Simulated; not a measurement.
# CH4FN3Si: what the fields show

```xyz
10

N     0.7075   -2.0820   -1.2624
C     0.2088   -1.0831   -0.6516
N     0.0814   -0.8261    0.7330
Si   -0.5923    0.5136   -0.1184
N     0.0270    2.0903    0.1150
F    -2.2138    0.7261   -0.1396
H     0.6480   -1.9551   -2.2831
H     0.3596   -1.4397    1.5107
H    -0.5309    2.9153   -0.1111
H     1.0300    2.2778    0.1376
```

Computed with an electronic-structure code, RKS PBE/def2-SVP.

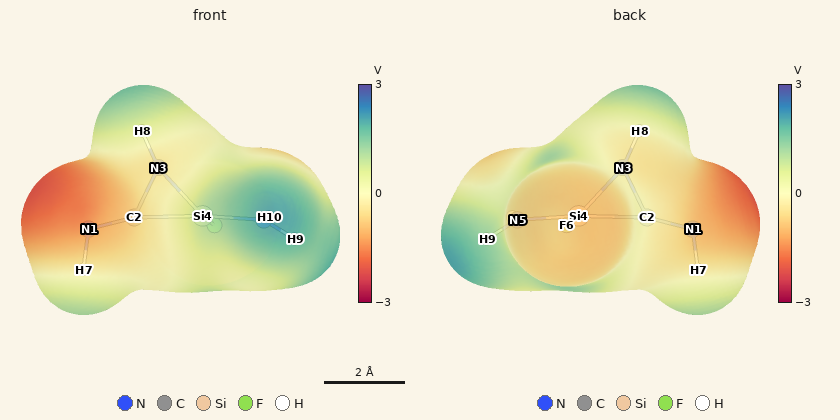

Figure 1. The electrostatic potential painted on the density surface at 0.002 e/bohr³, seen from the front and from behind; the colour scale runs from red (negative) to blue (positive).

Where is the surface potential most negative and most positive?

Answer. The most negative region (about −2.0 V) lies over N1, the most positive (about +2.0 V) over H9 and H10. N1 is a likely acceptor of a hydrogen bond.

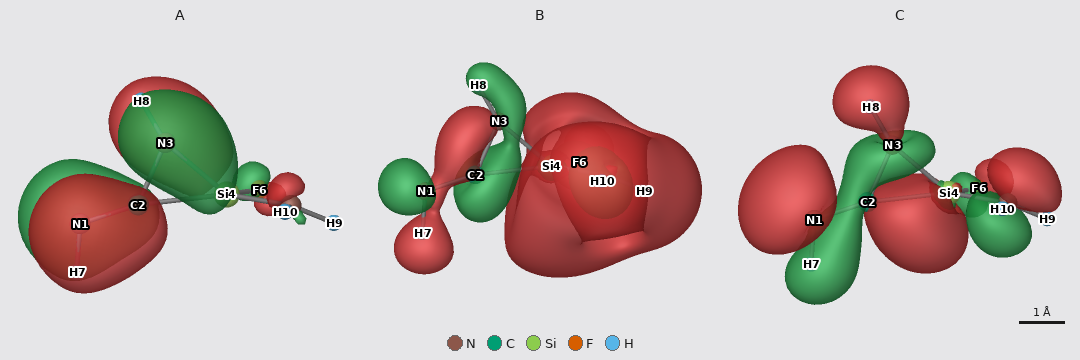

Figure 2. Three frontier orbitals at ±0.06 Å⁻³ᐟ² (green and red are the two phases), in no order.

Which picture is the HOMO−1, the HOMO and the LUMO?

Answer. A is the HOMO−1 (−5.71 eV). Its weight (Hirshfeld) is mainly on N1 (about 40 %), N3 (about 35 %) and C2 (about 15 %); largely a combination of lone pairs on N1 and N3. C is the HOMO (−5.20 eV). It lies mainly on N1 (about 50 %), C2 (about 15 %), Si4 (about 15 %), N5 (about 10 %) and N3 (about 5 %). B is the LUMO (−0.49 eV). It lies mainly on Si4 (about 40 %), N5 (about 15 %), C2 (about 15 %), F6 (about 10 %), H10 (about 10 %) and H9 (about 5 %).

What is the HOMO–LUMO gap?

Answer. 4.71 eV between the orbital energies.

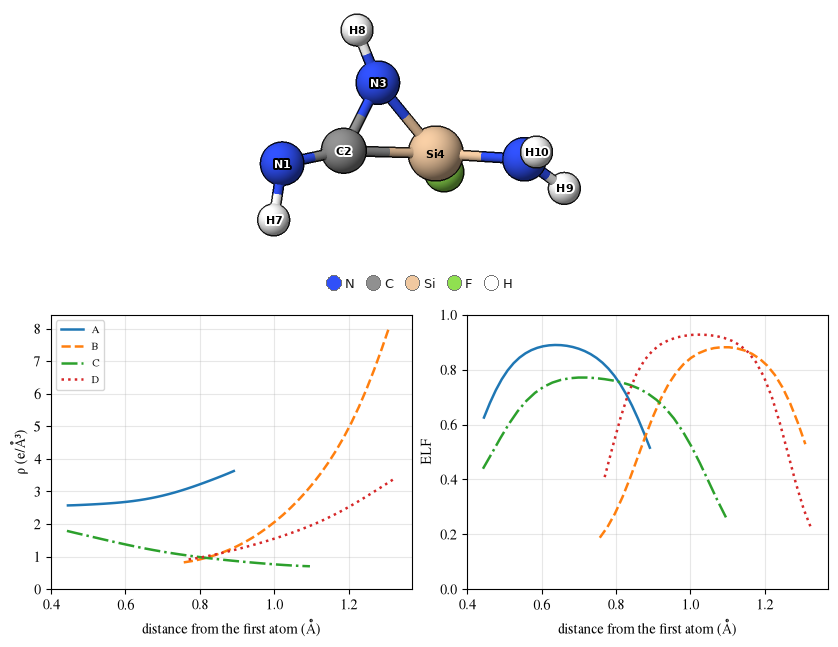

Figure 3. Electron density and electron localisation function along straight lines between neighbouring atoms. The curves leave out the atomic cores. The structure is drawn too.

Which curve belongs to which contact (C–N, C–Si, Si–F and Si–N)? The first atom named is at distance zero.

Answer. Curve A: C–N (1.27 Å): ρ at the midpoint is about 2.7 e/Å³; the ELF peaks at about 0.90 between the atoms (localised, covalent bonding). Curve B: Si–F (1.64 Å): the density is about 0.97 e/Å³ at the midpoint; the ELF peaks at about 0.90 in the valence shell of F, 0.6 Å from its nucleus, and is about 0.35 at the midpoint. Curve C: C–Si (1.86 Å): ρ at the midpoint is about 0.82 e/Å³; the ELF peaks at about 0.75 between the atoms, as expected for a covalent bond. Curve D: Si–N (1.71 Å): ρ at the midpoint is about 1.1 e/Å³; the ELF peaks at about 0.95 between the atoms (a polar covalent bond).

Timing: the PBE/def2-SVP relaxation behind this (10 atoms in its input) took 21 s of wall time on 2 threads of Intel Xeon Platinum 8488C (Sapphire Rapids), with a peak memory of 0.17 GiB. Launch command: `dft run input.yaml --threads 2 --pin off --max-ram 3072MiB --backend cpu --events-out ev --progress --plain --runs-dir out`. The host was shared with other jobs. The program was a development build.
